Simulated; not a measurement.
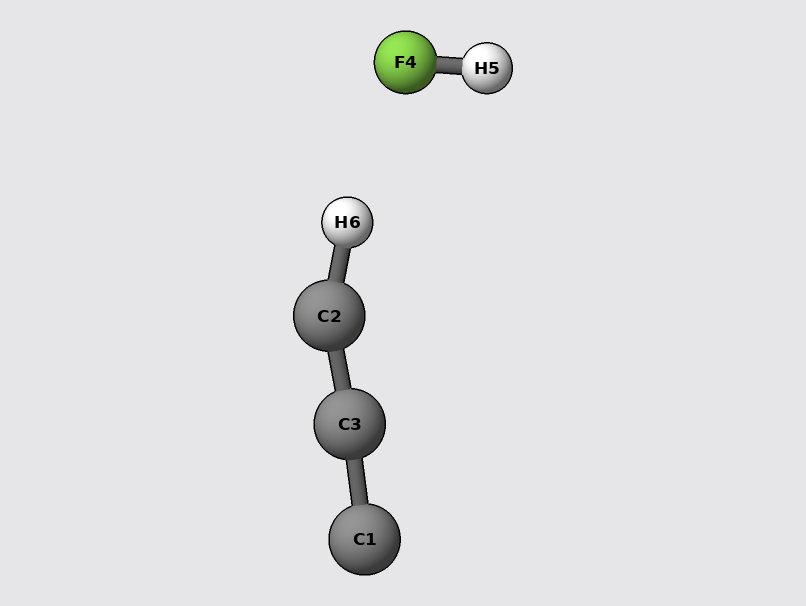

The questions are on Mulliken charges. State: neutral, doublet. Computed geometry: PBE-D4/def2-SVP optimisation. No frequency run is at hand to confirm it as a minimum. Level of theory: UKS PBE-D4/def2-SVP.

List the Mulliken charges.

```
atom  value (e)
  C1      −0.21
  C2      −0.15
  C3       0.24
  F4      −0.17
  H5       0.24
  H6       0.05
```

Mulliken values depend strongly on the basis set and can even reverse the polarity of a bond.

Timing: the run behind this (6 atoms in its input) took 63 s of wall time on 2 threads of Arm Neoverse V1. The host was shared, so the time is rough. The program was a development build.
